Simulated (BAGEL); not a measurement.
**[AlH4]− (SMILES [AlH4-]): NEVPT2(8,8)/def2-TZVPPD (density fitting with qzvpp-jkfit)**

Aim: the energy change on altering one bond length of [AlH4]− at NEVPT2(8,8)/def2-TZVPPD (density fitting with qzvpp-jkfit), from 2 runs. 

The calculation is run with BAGEL 1.2.2.

## 1. The system as given

[AlH4]− has 5 atoms, charge -1, and is taken as a singlet. As SMILES, `[AlH4-]`. The shape comes from GFN2-xTB, which is rough for such elements, and wasn't checked as a minimum.

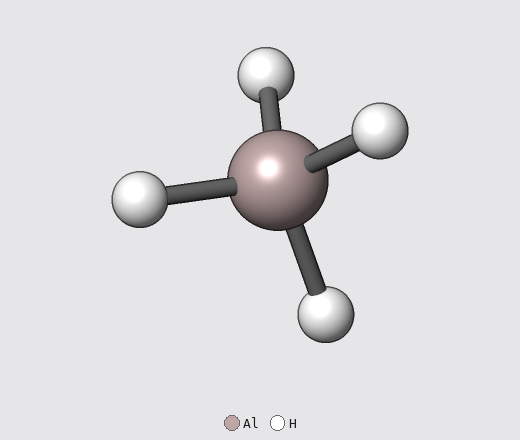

The structure, seen from a chosen angle (aluminium light grey, hydrogen white).

## 2. The energy at NEVPT2(8,8)/def2-TZVPPD (density fitting with qzvpp-jkfit)

nevpt2.json

```json
{ "bagel": [

{
  "title": "molecule",
  "basis": "def2-tzvppd.json",
  "df_basis": "qzvpp-jkfit",
  "angstrom": true,
  "geometry": [
    { "atom": "Al", "xyz": [   -0.000020,    0.000060,   -0.001080 ] },
    { "atom": "H", "xyz": [    1.443510,   -0.504270,    0.556410 ] },
    { "atom": "H", "xyz": [   -1.182970,   -0.604500,    0.939130 ] },
    { "atom": "H", "xyz": [   -0.203840,   -0.517130,   -1.530710 ] },
    { "atom": "H", "xyz": [   -0.056670,    1.625850,    0.036250 ] }
  ]
},
{ "title": "hf", "charge": -1 },
{ "title": "nevpt2", "nstate": 1, "nact": 8, "nclosed": 5, "charge": -1, "maxiter": 200, "natocc": true, "ncore": 5 }

]}
```

The basis set def2-TZVPPD is read from a file made from the Basis Set Exchange's data (not shown).

Run with:

```
$ BAGEL_NUM_THREADS=1 BAGEL nevpt2.json > nevpt2.out
```

The log of the run:

```text
* using 1 threads per process

  ===============================================================
  ===============================================================

  *** Geometry ***

  { "atom" : "Al", "xyz" : [     -0.000038,      0.000113,     -0.002041 ] },
  { "atom" : "H", "xyz" : [      2.727839,     -0.952932,      1.051463 ] },
  { "atom" : "H", "xyz" : [     -2.235489,     -1.142339,      1.774698 ] },
  { "atom" : "H", "xyz" : [     -0.385202,     -0.977234,     -2.892623 ] },
  { "atom" : "H", "xyz" : [     -0.107091,      3.072411,      0.068503 ] },

  Number of auxiliary basis functions:      200

  Since a DF basis is specified, we compute 2- and 3-index integrals:
    o Being stored without compression. Storage requirement is 0.022 GB

  Number of basis functions:      116
  Number of electrons      :       17

    * METHOD: MOLECULE                             0.05

  *** RHF ***

  === Nuclear Repulsion ===
    18.1028843584

      * DIIS with orbital gradients will be used.

  === RHF iteration (def2-tzvppd.json) ===
      0       -244.21216082          0.00869262           0.01
      1       -244.24339234          0.00215543           0.01
      2       -244.24564814          0.00039376           0.01
      3       -244.24573692          0.00007367           0.01
      4       -244.24573990          0.00001893           0.01
      5       -244.24574012          0.00000168           0.01
      6       -244.24574012          0.00000030           0.01
      7       -244.24574012          0.00000002           0.01
      8       -244.24574012          0.00000000           0.01
    * SCF iteration converged.

    * Permanent dipole moment:
           (    0.000098,    -0.000406,     0.003857) a.u.

    * METHOD: HF                                   0.18

    * freezing 5 orbitals
  ---------------------------
      CASSCF calculation
  ---------------------------

    * nstate   :      1
    * nclosed  :      5
    * nact     :      8
    * nvirt    :    103
  === CASSCF iteration (def2-tzvppd.json) ===

    * Using the second-order algorithm

      0  0      -244.24589300     3.28e-05      0.03

      1  0      -244.25099705     4.41e-04      0.11

      2  0      -244.26217435     6.01e-04      0.20

      3  0      -244.27189425     6.36e-04      0.23

      4  0      -244.28017944     8.40e-04      0.22

      5  0      -244.28949061     9.77e-04      0.19

      6  0      -244.29639177     5.52e-04      0.20

      7  0      -244.29679210     2.23e-04      0.22

      8  0      -244.29682001     1.00e-04      0.22

      9  0      -244.29682393     4.34e-05      0.22

     10  0      -244.29682457     1.86e-05      0.21

     11  0      -244.29682468     7.98e-06      0.21

     12  0      -244.29682470     3.43e-06      0.21

     13  0      -244.29682471     1.48e-06      0.22

     14  0      -244.29682471     6.44e-07      0.22

     15  0      -244.29682471     2.81e-07      0.22

     16  0      -244.29682471     1.23e-07      0.21

     17  0      -244.29682471     5.41e-08      0.20

     18  0      -244.29682471     2.40e-08      0.17

     19  0      -244.29682471     1.07e-08      0.17

     20  0      -244.29682471     4.78e-09      0.16

    * Second-order optimization converged. *

     guess   0:   closed 1111....             open ........

  === FCI iteration ===

      0  0      -244.24490708     3.75e-03      0.00
      1  0      -244.29511274     9.12e-04      0.00
      2  0      -244.29676673     1.77e-04      0.00
      3  0      -244.29682266     3.52e-05      0.00
      4  0      -244.29682464     5.67e-06      0.00
      5  0      -244.29682470     1.53e-06      0.00
      6  0      -244.29682471     3.63e-07      0.00
      7  0      -244.29682471     7.75e-08      0.00
      8  0      -244.29682471     1.99e-08      0.00
      9  0      -244.29682471     4.18e-09      0.00
     10  0      -244.29682471     7.91e-10      0.00
     11  0      -244.29682471     1.84e-10      0.00
     12  0 *    -244.29682471     3.32e-11      0.00

     * ci vector, state   0, <S^2> = 0.0000
       2222....     0.9805789698

  === DF-NEVPT2 calculation ===

    * 3-index integral transformation done
    * assembly done

      NEVPT2 correlation energy:   -0.0732239281      0.08

          (+0)      0.0000000000
          (+0)'     0.0000000000
          (+1)      0.0000000000
          (+1)'     0.0000000000
          (+2)      0.0000000000
          (-1)      0.0000000000
          (-1)'    -0.0108902717
          (-2)     -0.0623336564

      NEVPT2 total energy:       -244.3700486375

    * METHOD: NEVPT2                               9.81

  ===============================================================
```

Run time: 10 s. Hardware: 1 thread of Arm Neoverse V2, shared host; peak memory 0.56 GiB.

## 3. The distorted shape

job.json

```json
{ "bagel": [

{
  "title": "molecule",
  "basis": "def2-tzvppd.json",
  "df_basis": "qzvpp-jkfit",
  "angstrom": "true",
  "geometry": [
    { "atom": "Al", "xyz": [    0.028305,   -0.812828,   -0.019745 ] },
    { "atom": "H", "xyz": [    1.471835,   -1.317158,    0.537745 ] },
    { "atom": "H", "xyz": [   -1.154645,   -1.417388,    0.920465 ] },
    { "atom": "H", "xyz": [   -0.175515,   -1.330018,   -1.549375 ] },
    { "atom": "H", "xyz": [   -0.056670,    1.625850,    0.036250 ] }
  ]
},
{
  "title": "hf",
  "charge": -1
},
{
  "title": "casscf",
  "nstate": 1,
  "nact": 8,
  "nclosed": 5,
  "charge": -1,
  "maxiter": 200,
  "natocc": "true"
},
{
  "title": "nevpt2",
  "nstate": 1,
  "nact": 8,
  "nclosed": 5,
  "charge": -1,
  "maxiter": 200,
  "natocc": "true",
  "ncore": 5
}

]}
```

The basis set def2-TZVPPD is read from a file made from the Basis Set Exchange's data (not shown).

Run with:

```
$ BAGEL_NUM_THREADS=1 BAGEL job.json > job.out
```

The log of the run:

```text
* using 1 threads per process

  ===============================================================
  ===============================================================

  *** Geometry ***

  { "atom" : "Al", "xyz" : [      0.053489,     -1.536022,     -0.037313 ] },
  { "atom" : "H", "xyz" : [      2.781365,     -2.489068,      1.016191 ] },
  { "atom" : "H", "xyz" : [     -2.181963,     -2.678475,      1.739427 ] },
  { "atom" : "H", "xyz" : [     -0.331675,     -2.513370,     -2.927894 ] },
  { "atom" : "H", "xyz" : [     -0.107091,      3.072411,      0.068503 ] },

  Number of auxiliary basis functions:      200

  Since a DF basis is specified, we compute 2- and 3-index integrals:
    o Being stored without compression. Storage requirement is 0.022 GB

  Number of basis functions:      116
  Number of electrons      :       17

    * METHOD: MOLECULE                             0.05

  *** RHF ***

  === Nuclear Repulsion ===
    16.5694933752

      * DIIS with orbital gradients will be used.

  === RHF iteration (def2-tzvppd.json) ===
      0       -244.17157826          0.00717969           0.01
      1       -244.19733883          0.00191044           0.01
      2       -244.19957407          0.00023974           0.01
      3       -244.19962230          0.00003945           0.01
      4       -244.19962417          0.00001002           0.01
      5       -244.19962430          0.00000251           0.01
      6       -244.19962432          0.00000064           0.01
      7       -244.19962432          0.00000010           0.01
      8       -244.19962432          0.00000001           0.01
      9       -244.19962432          0.00000000           0.01
    * SCF iteration converged.

    * Permanent dipole moment:
           (   -0.047753,     1.371212,     0.034640) a.u.

    * METHOD: HF                                   0.19

  ---------------------------
      CASSCF calculation
  ---------------------------

    * nstate   :      1
    * nclosed  :      5
    * nact     :      8
    * nvirt    :    103
  === CASSCF iteration (def2-tzvppd.json) ===

    * Using the second-order algorithm

      0  0      -244.20009588     8.16e-05      0.03

      1  0      -244.20639068     1.39e-03      0.14

      2  0      -244.22068533     7.84e-04      0.15

      3  0      -244.23062614     6.28e-04      0.16

      4  0      -244.23520080     3.59e-04      0.18

      5  0      -244.24374748     8.09e-04      0.15

      6  0      -244.24852945     8.00e-04      0.17

      7  0      -244.25545591     6.03e-04      0.17

      8  0      -244.26002914     3.38e-04      0.18

      9  0      -244.26082713     2.50e-04      0.19

     10  0      -244.26089904     1.21e-04      0.18

     11  0      -244.26090625     4.98e-05      0.19

     12  0      -244.26090713     1.93e-05      0.19

     13  0      -244.26090725     7.37e-06      0.19

     14  0      -244.26090726     2.79e-06      0.20

     15  0      -244.26090727     1.06e-06      0.20

     16  0      -244.26090727     4.02e-07      0.20

     17  0      -244.26090727     1.52e-07      0.19

     18  0      -244.26090727     5.79e-08      0.17

     19  0      -244.26090727     2.20e-08      0.17

     20  0      -244.26090727     8.40e-09      0.16

    * Second-order optimization converged. *

     guess   0:   closed 1111....             open ........

  === FCI iteration ===

      0  0      -244.19797155     3.74e-03      0.00
      1  0      -244.25749293     1.13e-03      0.00
      2  0      -244.26074526     2.59e-04      0.00
      3  0      -244.26089928     6.06e-05      0.00
      4  0      -244.26090697     1.05e-05      0.00
      5  0      -244.26090724     3.02e-06      0.00
      6  0      -244.26090727     7.57e-07      0.00
      7  0      -244.26090727     1.70e-07      0.00
      8  0      -244.26090727     4.83e-08      0.00
      9  0      -244.26090727     1.02e-08      0.00
     10  0      -244.26090727     2.28e-09      0.00
     11  0      -244.26090727     5.17e-10      0.00
     12  0 *    -244.26090727     9.31e-11      0.00

     * ci vector, state   0, <S^2> = 0.0000
       2222....     0.9687114263
       222.2...    -0.1695134388

    * METHOD: CASSCF                               3.59

    * freezing 5 orbitals

  === DF-NEVPT2 calculation ===

    * 3-index integral transformation done
    * assembly done

      NEVPT2 correlation energy:   -0.0669195340      0.08

          (+0)      0.0000000000
          (+0)'     0.0000000000
          (+1)      0.0000000000
          (+1)'     0.0000000000
          (+2)      0.0000000000
          (-1)      0.0000000000
          (-1)'    -0.0101852524
          (-2)     -0.0567342817

      NEVPT2 total energy:       -244.3278268007

    * METHOD: NEVPT2                               5.69

  ===============================================================
```

Wall time 9.9 s (1 thread of Arm Neoverse V2, shared host); peak memory 0.56 GiB.

## 4. Summary of results

Level: NEVPT2(8,8)/def2-TZVPPD (density fitting with qzvpp-jkfit), 5 core orbitals frozen.

| quantity | value |
| --- | --- |
| first shape: total energy | -244.37005 Eh |
| distorted shape: total energy | -244.32783 Eh |
| energy change with the Al1–H5 bond stretched from 1.627 to 2.441 Å | 1.149 eV |

With the Al1–H5 bond stretched from 1.627 to 2.441 Å the energy rises by 1.15 eV (26 kcal/mol). The first shape isn't relaxed at this level, so the change isn't measured from a minimum.
